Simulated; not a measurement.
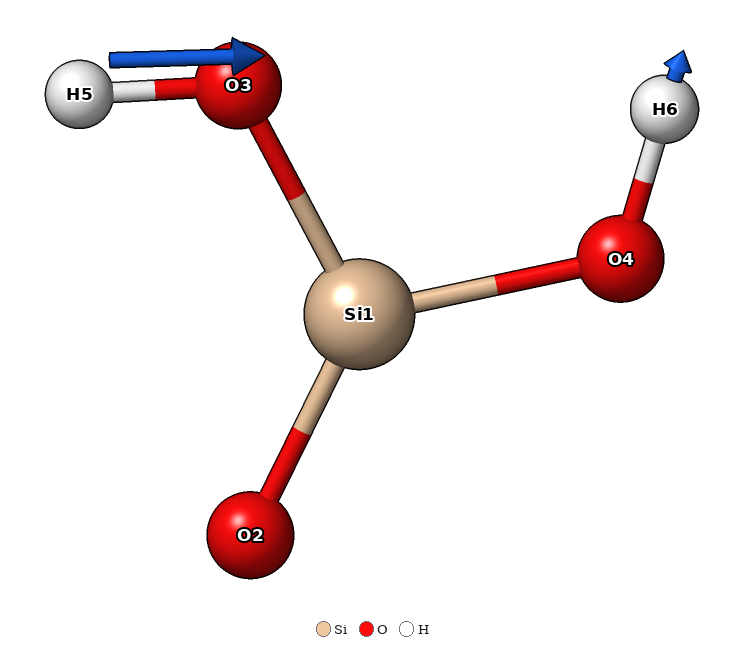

The arrows show one normal mode. Harmonic vibrations computed with RKS PBE0-D4/def2-TZVP at a stationary point of the same level.

### Describe the motion.

Mostly O–H stretching.

### At what wavenumber does it lie?

3891 cm⁻¹; it is mode 11 of 12 counted from the lowest.

Time and hardware: a run of the PBE0-D4/def2-TZVP vibrational analysis behind this (6 atoms in its input) took 26 s on 4 threads of Arm Neoverse V2. The host was shared, so the time is rough. The program was a development build.
